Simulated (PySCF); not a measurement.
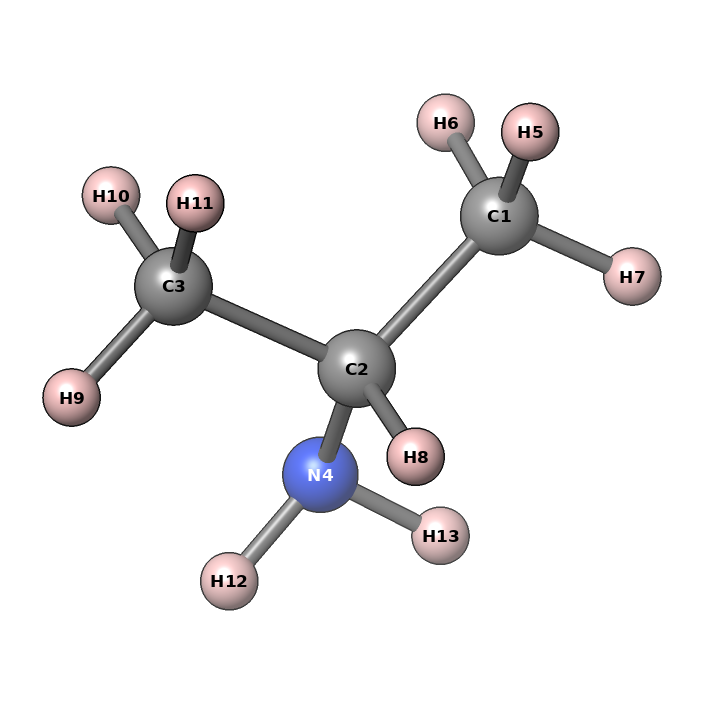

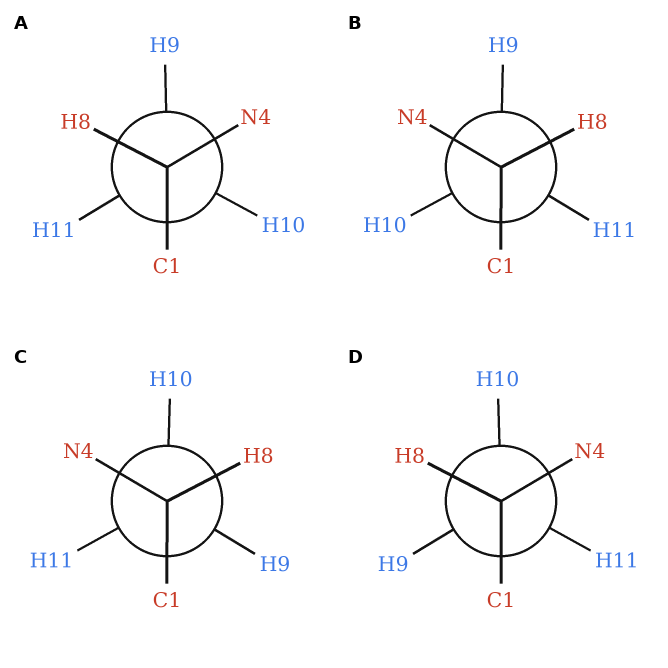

Atoms fade into the background with distance from the viewer. Bonds that would overlap in a projection are set slightly apart. The computed structure is the end point of a PBE0-D3(BJ)/def2-SVP optimisation. No frequency run is at hand to confirm it as a minimum.

Which Newman projection shows the view along C2–C3, with C2 in front?

Answer. B. The torsion angle N4–C2–C3–H9 is 61°, synclinal (gauche).

Cost: the PBE0-D3(BJ)/def2-SVP geometry optimisation behind this (13 atoms in its input) needed 46 s on one thread of Arm Neoverse N1, with a peak memory of 0.41 GiB. The host was shared with other jobs.
